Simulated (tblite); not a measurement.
# Molecular dynamics, with input and output: C3H7Al (part 1 of 2)

The run: molecular dynamics of C3H7Al, SMILES C=[C](C)[AlH2]. Method and program: GFN2-xTB Langevin dynamics, gas phase (tblite 0.8.0).

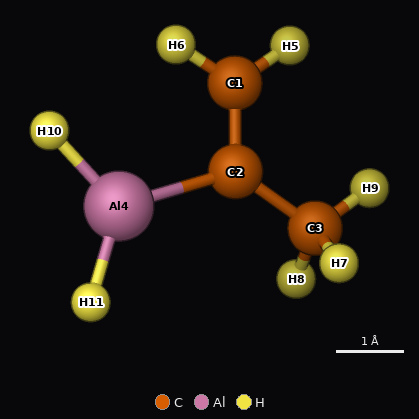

Figure 1. The input geometry (ball-and-stick view, seen at a tilt; atoms are numbered from 1 in the order of the input). Sticks mark near contacts. Bond lengths as drawn: Al–C 1.99 Å, Al–H 1.55 to 1.56 Å, C–C 1.34 to 1.50 Å and C–H 1.08 to 1.09 Å.

Input:
```
{"job": {"kind": "md", "xc": "GFN2-xTB", "basis": "xTB", "temperature": 300, "steps": 2000, "every": 50}, "charge": 0, "multiplicity": 1}
C     -0.348571     1.008991     0.939582
C     -0.123475     0.058108     0.027970
C     -1.222207    -0.472897    -0.850155
Al     1.806731    -0.421041     0.093168
H     -1.311550     1.466380     1.127497
H      0.475715     1.369167     1.552106
H     -0.961830    -0.325811    -1.898690
H     -1.340247    -1.545759    -0.694333
H     -2.173512     0.020039    -0.648418
H      2.690841     0.320311     1.131098
H      2.513529    -1.474817    -0.805788
```

The first line tells a small driver script what to run in tblite; the rest is the geometry in Å.

Hardware: 1 CPU thread, shared host.

Command:
```bash
OMP_NUM_THREADS=1 python <driver script> task.json out
```

The program's output:
```
t/fs     T/K      E/eV
    0.0   263.2   -299.51774
   25.0   216.3   -299.25985
   50.0   264.0   -299.26823
   75.0   252.0   -299.26323
  100.0   271.5   -299.22025
  125.0   224.4   -299.30013
  150.0   222.7   -299.31888
  175.0   216.6   -299.28409
  200.0   233.3   -299.18775
  225.0   207.6   -299.18410
  250.0   146.6   -299.04906
  275.0   282.1   -299.11808
  300.0   288.5   -299.16279
  325.0   298.2   -299.14248
  350.0   271.1   -299.09702
  375.0   431.6   -299.34643
  400.0   322.1   -299.19561
  425.0   282.4   -299.23709
  450.0   187.6   -299.15186
  475.0   315.9   -299.18452
  500.0   254.8   -299.12172
  525.0   362.8   -299.19834
  550.0   358.4   -299.23645
  575.0   347.6   -299.21795
  600.0   333.3   -299.29176
  625.0   263.7   -299.14902
  650.0   407.2   -299.25996
  675.0   289.9   -299.15311
  700.0   227.9   -299.19872
  725.0   240.7   -299.16632
  750.0   348.1   -299.29259
  775.0   253.4   -299.23816
  800.0   218.4   -299.14736
  825.0   305.9   -299.28006
  850.0   403.2   -299.22159
  875.0   273.1   -299.13523
  900.0   248.5   -299.16799
  925.0   344.0   -299.27512
  950.0   313.1   -299.20619
  975.0   353.7   -299.14385
 1000.0   384.6   -299.14891
```

Trajectory as extended XYZ (Å, eV, eV/Å), 41 frames, from step=0 to step=40:
```
11
Properties=species:S:1:pos:R:3:forces:R:3 step=0 time_fs=0.0 energy=-299.51774 temperature=263.2
C    -0.3486    1.0090    0.9396    0.0017  -0.0024  -0.0020
C    -0.1235    0.0581    0.0280   -0.0034   0.0049  -0.0056
C    -1.2222   -0.4729   -0.8502    0.0049  -0.0037   0.0038
Al    1.8067   -0.4210    0.0932   -0.0011   0.0005   0.0053
H    -1.3116    1.4664    1.1275    0.0048   0.0008  -0.0020
H     0.4757    1.3692    1.5521   -0.0030  -0.0018   0.0076
H    -0.9618   -0.3258   -1.8987   -0.0061  -0.0043  -0.0028
H    -1.3402   -1.5458   -0.6943    0.0069   0.0056   0.0006
H    -2.1735    0.0200   -0.6484   -0.0007   0.0023   0.0008
H     2.6908    0.3203    1.1311   -0.0056  -0.0008  -0.0040
H     2.5135   -1.4748   -0.8058    0.0014  -0.0013  -0.0016
11
Properties=species:S:1:pos:R:3:forces:R:3 step=1 time_fs=25.0 energy=-299.25985 temperature=216.3
C    -0.3512    0.9333    0.9719    0.7484  -0.7567  -1.4371
C    -0.1271    0.0358   -0.0362   -0.3162   0.1248   1.6041
C    -1.2703   -0.5243   -0.8385   -0.0503  -0.0405  -1.1517
Al    1.7940   -0.3848    0.1758   -0.0775  -0.5969  -0.5575
H    -1.2879    1.4374    1.0647   -0.3599   0.1617   0.5129
H     0.5095    1.2547    1.5829   -0.4121   0.0475  -0.2136
H    -1.0086   -0.4742   -1.9208    0.1093  -0.4501   0.5686
H    -1.5830   -1.5914   -0.6042    0.5875   1.4038  -0.0690
H    -2.1158    0.1570   -0.7843   -0.3959  -0.1991   0.4290
H     2.7382    0.1580    1.2398    0.0641   0.2718   0.2875
H     2.4445   -1.4067   -0.7980    0.1025   0.0337   0.0268
11
Properties=species:S:1:pos:R:3:forces:R:3 step=2 time_fs=50.0 energy=-299.26823 temperature=264.0
C    -0.3844    0.8548    1.0013    0.4183  -0.8749  -0.3876
C    -0.1648   -0.0495    0.0098   -0.3735   0.9028   0.6044
C    -1.3537   -0.5019   -0.8187    0.6817   0.5537  -0.9409
Al    1.7890   -0.4239    0.2497   -0.1352   0.4982   0.0635
H    -1.3844    1.1642    1.2686    0.1388   0.3510   0.0070
H     0.4656    1.2028    1.6250   -0.6591  -0.1686  -0.3118
H    -1.0504   -0.8494   -1.8096    0.3755  -0.3871   0.1399
H    -1.7976   -1.3283   -0.2945   -0.6148  -0.0901   0.0713
H    -2.0363    0.3207   -1.1076    0.0440  -0.3640   0.9506
H     2.3181    0.3089    1.5614    0.1704  -0.3773  -0.3325
H     2.7844   -1.1690   -0.6976   -0.0462  -0.0436   0.1362
11
Properties=species:S:1:pos:R:3:forces:R:3 step=3 time_fs=75.0 energy=-299.26323 temperature=252.0
C    -0.4409    0.7412    1.0547    0.6246  -0.1057   0.2637
C    -0.2550   -0.1943    0.1092    0.6578   0.8063  -0.1332
C    -1.3415   -0.5019   -0.8502   -0.2464  -1.1148  -0.8416
Al    1.6927   -0.4357    0.3155    0.6020  -0.5159   0.2253
H    -1.3837    1.2169    1.2144   -0.3039   0.3757   0.2373
H     0.4039    0.9995    1.7442   -0.7173  -0.1910  -0.3854
H    -1.0984   -1.2132   -1.6462    0.7122  -0.0187   0.0670
H    -2.0712   -1.0558   -0.2897   -0.8963   0.1268   0.3186
H    -1.7680    0.3266   -1.4032   -0.1421   0.4513   0.5166
H     2.3868    0.0109    1.6577   -0.1500   0.0614  -0.2090
H     2.6893   -1.1646   -0.6449   -0.1406   0.1245  -0.0594
11
Properties=species:S:1:pos:R:3:forces:R:3 step=4 time_fs=100.0 energy=-299.22025 temperature=271.5
C    -0.5177    0.6454    1.1585   -0.6390   0.9683   0.2867
C    -0.3039   -0.2288    0.1994    0.4780  -0.9955  -1.8081
C    -1.3179   -0.5366   -0.9131   -1.2426  -1.7090   1.4148
Al    1.6719   -0.5068    0.3390   -0.4115  -0.3263  -0.8292
H    -1.4488    1.1685    1.2655   -0.3658   0.2258   0.2587
H     0.2717    0.9650    1.8302    0.1256  -0.2322   0.2432
H    -1.0922   -1.4059   -1.5719    0.5611   0.7448   0.4504
H    -2.2991   -0.9021   -0.4266    1.1319   0.8491  -0.4819
H    -1.5343    0.3199   -1.5228    0.0127   0.3508  -0.0999
H     2.4264    0.0477    1.5362    0.2297   0.0884   0.2963
H     2.4116   -1.1487   -0.8900    0.1199   0.0357   0.2692
11
Properties=species:S:1:pos:R:3:forces:R:3 step=5 time_fs=125.0 energy=-299.30013 temperature=224.4
C    -0.6111    0.5926    1.1905   -0.7338   0.9076   1.0516
C    -0.3140   -0.2270    0.2088   -0.4530  -1.1447  -1.3731
C    -1.3385   -0.5992   -0.8429   -1.2773  -0.3521   0.1441
Al    1.6492   -0.5729    0.2270   -0.2061   0.2131   0.6082
H    -1.5747    1.1040    1.3747    0.5707  -0.5160  -0.1293
H     0.1611    0.7439    1.9262    0.2091   0.4324   0.3204
H    -1.1650   -1.5959   -1.2860    0.2838   0.5186   0.0734
H    -2.4296   -0.6678   -0.4665    1.6253   0.4752  -0.2757
H    -1.2741    0.1748   -1.6156   -0.2313  -0.3279  -0.0606
H     2.3206    0.0890    1.4563    0.1041   0.0210   0.0099
H     2.6074   -1.3177   -0.6918    0.1085  -0.2273  -0.3691
11
Properties=species:S:1:pos:R:3:forces:R:3 step=6 time_fs=150.0 energy=-299.31888 temperature=222.7
C    -0.6803    0.4852    1.2664   -0.0715  -1.3046  -1.2132
C    -0.3270   -0.2113    0.1370   -1.6268   0.4920   1.3115
C    -1.3747   -0.7814   -0.8182    0.1974   1.5318   0.6913
Al    1.6002   -0.6035    0.1978    0.2799   0.2661   0.0892
H    -1.7048    0.6175    1.6713    0.8539   0.0980  -0.5384
H     0.1580    0.8319    1.8459    0.0269   0.2895   0.4279
H    -1.1467   -1.7799   -1.0377    0.5069  -1.3209  -0.5908
H    -2.4080   -0.7661   -0.4764    0.0477   0.3055   0.3397
H    -1.2906   -0.1443   -1.6918   -0.1634  -0.2198  -0.4276
H     2.4030    0.0400    1.3714   -0.0252  -0.0818  -0.0713
H     2.4080   -1.4929   -0.7844   -0.0258  -0.0555  -0.0182
11
Properties=species:S:1:pos:R:3:forces:R:3 step=7 time_fs=175.0 energy=-299.28409 temperature=216.6
C    -0.7309    0.3273    1.2795    1.8223  -0.3308  -1.2066
C    -0.3407   -0.2177    0.0968   -1.1369   0.1769   1.2557
C    -1.3827   -0.8685   -0.7699    0.9265   1.2408  -1.1981
Al    1.5544   -0.6274    0.1887    1.2285  -0.2905   0.0255
H    -1.7268    0.5563    1.5120   -1.0065   0.1286   0.4918
H     0.0737    0.6305    1.9541   -0.2951   0.2175   0.0427
H    -1.1802   -1.9062   -0.6786   -0.0409  -1.0162  -0.3759
H    -2.3748   -0.6513   -0.4730   -0.9811   0.1967   0.4915
H    -1.2820   -0.5174   -1.8224    0.0744  -0.5173   0.5227
H     2.4523   -0.1028    1.3985   -0.3278  -0.0745  -0.3042
H     2.3360   -1.5736   -0.8391   -0.2633   0.2688   0.2549
11
Properties=species:S:1:pos:R:3:forces:R:3 step=8 time_fs=200.0 energy=-299.18775 temperature=233.3
C    -0.8933    0.2448    1.2718    1.2059   0.9689  -0.2756
C    -0.4019   -0.3144    0.1502   -0.3963   0.3117  -0.1386
C    -1.4091   -0.9039   -0.8517    0.0697  -0.3742   1.2892
Al    1.6048   -0.6511    0.1570   -0.7864  -0.0585  -0.2976
H    -1.9184    0.3064    1.5524   -0.6803  -0.0700  -0.1388
H    -0.2739    0.9482    1.8610    0.0434  -0.9394   0.0146
H    -1.4598   -1.9868   -0.5573   -0.3811   0.8395  -0.7166
H    -2.3880   -0.3788   -0.7412    0.6292  -0.6953  -0.0096
H    -1.0810   -0.7806   -1.8779    0.1699  -0.2181   0.0313
H     2.4554   -0.0950    1.3286    0.0882  -0.0333  -0.0691
H     2.2155   -1.6056   -0.9608    0.0377   0.2689   0.3109
11
Properties=species:S:1:pos:R:3:forces:R:3 step=9 time_fs=225.0 energy=-299.18410 temperature=207.6
C    -0.9215    0.1692    1.2189   -2.1762   0.7348   1.0155
C    -0.4213   -0.4058    0.1519    0.6186  -1.2005  -1.5078
C    -1.3362   -0.9411   -0.9627   -0.6271   1.1303   0.4706
Al    1.6008   -0.6402    0.1282   -0.6699   0.1100  -0.1272
H    -1.9868    0.4961    1.3904    0.8332  -0.5601  -0.5626
H    -0.3861    0.2702    2.1236    0.9943   0.4928   0.6017
H    -1.5936   -1.9571   -0.6297   -0.1454   0.3550  -0.3753
H    -2.2644   -0.2851   -1.0297    0.9220  -0.9595   0.0848
H    -0.8865   -0.9812   -1.9601    0.1307  -0.0089   0.3462
H     2.5914    0.0231    1.0777    0.0380   0.1939   0.3988
H     2.3410   -1.4112   -0.9519    0.0818  -0.2878  -0.3446
11
Properties=species:S:1:pos:R:3:forces:R:3 step=10 time_fs=250.0 energy=-299.04906 temperature=146.6
C    -0.8518    0.0959    1.1613   -0.6614   0.9084   2.2316
C    -0.4093   -0.5651    0.1319    0.7065  -0.3501  -0.2929
C    -1.2779   -0.9399   -0.9932    1.0689   0.1043  -0.4985
Al    1.5376   -0.6353    0.0938    0.6224   0.1086   0.2464
H    -1.8652    0.2007    1.5140   -0.4542   0.1605  -0.5072
H    -0.1852    0.5610    1.8761    0.5447  -0.2094   0.1843
H    -1.7128   -1.8996   -0.9658   -0.4767  -1.0055   0.1182
H    -1.9786   -0.1699   -1.1071   -1.4412   0.7724  -0.2561
H    -0.5854   -0.8592   -1.8124    0.0371  -0.4283  -1.0523
H     2.1772    0.2246    1.2946    0.0566  -0.3719  -0.4737
H     2.2808   -1.5044   -1.0226   -0.0027   0.3110   0.3003
11
Properties=species:S:1:pos:R:3:forces:R:3 step=11 time_fs=275.0 energy=-299.11808 temperature=282.1
C    -0.7988    0.0924    1.2246    1.5135  -1.1953  -0.6337
C    -0.4548   -0.6780    0.1408    0.1589   1.1880   1.2251
C    -1.3381   -0.9580   -1.0723    1.6324   0.0154   0.7182
Al    1.5758   -0.6591    0.0610   -0.7964  -0.2735  -0.2029
H    -1.6691    0.6708    1.3386   -1.1651   0.2682  -0.0009
H    -0.1617    0.1129    2.1481   -0.1752   0.0196  -1.0391
H    -1.7271   -1.9280   -0.8429   -0.4802  -0.6294  -0.2484
H    -2.1294   -0.2728   -1.2803   -0.3551   0.5203   0.0189
H    -0.6343   -1.0477   -1.9116   -0.4344   0.0076  -0.0974
H     2.4913    0.1114    0.9758    0.1174   0.3043   0.5762
H     2.4096   -1.2216   -1.0922   -0.0159  -0.2253  -0.3159
11
Properties=species:S:1:pos:R:3:forces:R:3 step=12 time_fs=300.0 energy=-299.16279 temperature=288.5
C    -0.6889   -0.0605    1.2769    0.1807  -0.2503  -0.7960
C    -0.3488   -0.6719    0.0902   -1.1682   1.1691   1.4464
C    -1.3593   -1.0005   -0.9988    0.1738  -1.1691   0.9550
Al    1.5854   -0.6548    0.0217   -0.0232   0.1528  -0.1805
H    -1.6994    0.1493    1.6750    0.4995  -0.1961  -0.6420
H     0.0881    0.3492    1.9793   -0.4082  -0.7608  -0.7239
H    -1.7583   -2.0450   -0.8005    0.2542   1.1381  -0.3125
H    -2.1620   -0.2710   -0.9055   -0.0793  -0.2331  -0.4710
H    -0.8712   -1.0223   -1.9927   -0.3697   0.2036   0.5895
H     2.1203    0.1818    1.1845    0.5771  -0.0277   0.0916
H     2.3116   -1.2777   -1.1916    0.3632  -0.0264   0.0434
11
Properties=species:S:1:pos:R:3:forces:R:3 step=13 time_fs=325.0 energy=-299.14248 temperature=298.2
C    -0.6692   -0.3034    1.2923   -0.3268   0.3676   1.1218
C    -0.3707   -0.5636    0.0095   -0.1079  -0.7381   0.7863
C    -1.4478   -1.0768   -0.9005   -0.8805  -0.4154   0.9595
Al    1.6374   -0.5579    0.0240    0.7690  -0.1978   0.0233
H    -1.6485   -0.1930    1.8379    0.7868  -0.3979  -1.0813
H     0.1541   -0.1416    1.9994    0.0562   0.3215  -0.2111
H    -1.7674   -2.1248   -0.5785    0.3852   1.2591  -0.2591
H    -2.3334   -0.4029   -0.7568    0.6393  -0.6897  -0.7412
H    -1.0482   -1.1785   -1.8914   -0.3688   0.2872  -0.6015
H     2.3520    0.0586    1.2837   -0.2662   0.0014  -0.1238
H     2.7990   -1.1654   -0.9378   -0.6864   0.2020   0.1271
11
Properties=species:S:1:pos:R:3:forces:R:3 step=14 time_fs=350.0 energy=-299.09702 temperature=271.1
C    -0.6537   -0.4426    1.2456   -0.4582   0.2433   2.4304
C    -0.3501   -0.6455   -0.0141    0.9008  -0.2881  -0.4626
C    -1.5099   -1.1472   -0.8348    1.8968  -1.1920  -0.2344
Al    1.6998   -0.4783    0.0403   -0.7299   0.0358  -0.4510
H    -1.6387   -0.6818    1.6428   -0.0619   0.2368   0.0267
H    -0.0006   -0.0403    2.0341    0.2315  -0.1051  -0.4351
H    -1.6567   -2.2268   -0.7480    0.1064   0.0521   0.2255
H    -2.3729   -0.6528   -0.5544   -1.7261   0.8986   0.4634
H    -1.2670   -0.9624   -1.8396   -0.0364   0.2518  -1.5707
H     2.4791    0.2460    1.2347   -0.2543  -0.2815  -0.3313
H     2.4628   -1.1118   -1.1855    0.1313   0.1481   0.3391
11
Properties=species:S:1:pos:R:3:forces:R:3 step=15 time_fs=375.0 energy=-299.34643 temperature=431.6
C    -0.6359   -0.4385    1.4327   -0.8071  -0.5257  -0.8197
C    -0.3168   -0.7573    0.1701   -0.1076   0.0435  -0.3548
C    -1.3621   -1.1907   -0.8502    0.4456   1.2506  -0.4717
Al    1.6334   -0.4676   -0.0281   -0.0004  -0.3774   0.0063
H    -1.6426   -0.4421    1.7993   -0.5686  -0.0260   0.0260
H     0.0573   -0.2889    2.2149    1.0264   0.3881   0.3738
H    -1.3362   -2.2478   -0.9053    0.0087  -1.1128  -0.0047
H    -2.3631   -0.8895   -0.5483   -0.0209   0.1279  -0.0916
H    -1.1428   -0.8350   -1.9032   -0.1567  -0.0863   1.2102
H     2.2303    0.2004    1.2106    0.2527   0.1770   0.1184
H     2.5900   -0.9479   -1.1694   -0.0720   0.1410   0.0078
11
Properties=species:S:1:pos:R:3:forces:R:3 step=16 time_fs=400.0 energy=-299.19561 temperature=322.1
C    -0.6675   -0.4691    1.5357   -0.3584   0.2003   0.1217
C    -0.3048   -0.7920    0.2856    0.2593   0.7914   0.1560
C    -1.1356   -1.2057   -0.8873   -0.8064  -0.0833  -0.2984
Al    1.6569   -0.5172   -0.0555    0.1481   0.4403   0.7932
H    -1.6393   -0.4533    2.0821    0.5973  -0.1745  -0.9613
H     0.1467   -0.0909    2.1475    0.1051  -0.1817   0.3098
H    -0.8480   -2.2518   -1.0255   -0.5296  -0.1280  -0.2215
H    -2.2459   -1.0770   -0.7318    1.0961  -0.2903  -0.1495
H    -0.8507   -0.7006   -1.8539   -0.0984  -0.1743   1.0592
H     2.7653   -0.0391    1.0337   -0.5650  -0.2632  -0.2920
H     2.2094   -0.6150   -1.4581    0.1520  -0.1367  -0.5173
11
Properties=species:S:1:pos:R:3:forces:R:3 step=17 time_fs=425.0 energy=-299.23709 temperature=282.4
C    -0.7230   -0.5255    1.5312    0.3903   0.0142   0.1440
C    -0.1385   -0.7414    0.3314   -2.0801  -0.1337   1.0584
C    -1.0644   -1.2225   -0.7942    0.2327  -0.1937   0.4910
Al    1.7445   -0.5767   -0.0980    0.1976  -0.4194  -0.2381
H    -1.8178   -0.6713    1.7074    1.1252   0.1753  -0.0337
H    -0.0884   -0.2176    2.3951   -0.7461  -0.1976  -0.6457
H    -0.8366   -2.3067   -0.9717   -0.4548   0.9248   0.0363
H    -2.1462   -1.0405   -0.5620    1.0098  -0.3908  -0.1886
H    -0.7917   -0.6551   -1.6758   -0.0578  -0.0900  -0.4033
H     2.9710   -0.5396    0.8704   -0.0508   0.1567  -0.1409
H     1.8503   -0.7843   -1.6298    0.4340   0.1543  -0.0794
11
Properties=species:S:1:pos:R:3:forces:R:3 step=18 time_fs=450.0 energy=-299.15186 temperature=187.6
C    -0.7422   -0.5843    1.6248    1.7333  -0.2801  -1.7470
C    -0.1251   -0.6901    0.4204   -0.7610  -0.9295   0.0193
C    -0.9482   -1.2593   -0.7652    1.0732   0.7657   0.2798
Al    1.7969   -0.7017   -0.1904   -0.3135   0.5081  -0.1799
H    -1.7576   -0.8268    1.7304   -1.0855  -0.1078   0.2716
H    -0.1577   -0.3766    2.4864    0.1244   0.4094   0.5402
H    -0.8569   -2.3304   -0.8317    0.2969  -0.4119   0.0115
H    -1.9713   -1.0335   -0.7144   -1.5087   0.3285   0.4005
H    -0.6101   -0.8055   -1.6922    0.4112  -0.0693  -0.3356
H     2.8474   -0.5392    0.8636    0.5208  -0.0551   0.4850
H     2.4698   -0.7114   -1.6446   -0.4910  -0.1581   0.2547
11
Properties=species:S:1:pos:R:3:forces:R:3 step=19 time_fs=475.0 energy=-299.18452 temperature=315.9
C    -0.5523   -0.5888    1.5734    0.7441   0.7498   1.2237
C    -0.0444   -0.8046    0.4007   -0.3193  -0.5954  -2.3721
C    -0.8689   -1.2738   -0.7924   -0.1902   0.6922   0.1552
Al    1.7838   -0.7309   -0.1872    1.2610  -0.3838   0.5090
H    -1.5475   -0.6244    1.8359   -2.0054  -0.3050   0.4230
H     0.1037   -0.2183    2.3226    0.4000   0.1551   0.7774
H    -1.0628   -2.3190   -0.7722    0.3005  -1.0664   0.1038
H    -1.8626   -0.8513   -0.8477   -0.2293   0.5554   0.1593
H    -0.3493   -1.0271   -1.7205    0.1425  -0.0493  -0.0899
H     3.0945   -0.7076    0.7244   -0.3519   0.1991  -0.2343
H     1.9361   -1.0699   -1.6453    0.2479   0.0483  -0.6553
11
Properties=species:S:1:pos:R:3:forces:R:3 step=20 time_fs=500.0 energy=-299.12172 temperature=254.8
C    -0.4703   -0.5841    1.6222    0.2307   0.3595   1.9221
C     0.0052   -0.9285    0.4422   -0.5264  -0.1179  -1.4264
C    -0.8820   -1.2383   -0.7694   -0.7441  -0.1350  -0.8811
Al    1.9012   -0.8133   -0.2416    0.0314   0.6993   0.3646
H    -1.5306   -0.4572    1.9334    0.8322  -0.1815  -0.4482
H     0.2832   -0.4409    2.4496   -0.9453  -0.0145  -0.7391
H    -1.4195   -2.1994   -0.6440    0.6103   0.1751   0.0929
H    -1.7645   -0.5710   -1.0984    1.6487  -0.2700   0.8223
H    -0.1689   -1.3449   -1.6425   -0.7617   0.0844   0.4982
H     3.1628   -0.1860    0.5115   -0.3525  -0.3579  -0.0187
H     2.1509   -0.9551   -1.7518   -0.0234  -0.2415  -0.1866
```

Cost: the tblite run behind this (11 atoms in its input) took 20 s of wall time on one thread of Intel Xeon at 2.5 GHz, with a peak memory of 0.18 GiB. The machine was shared with other jobs.
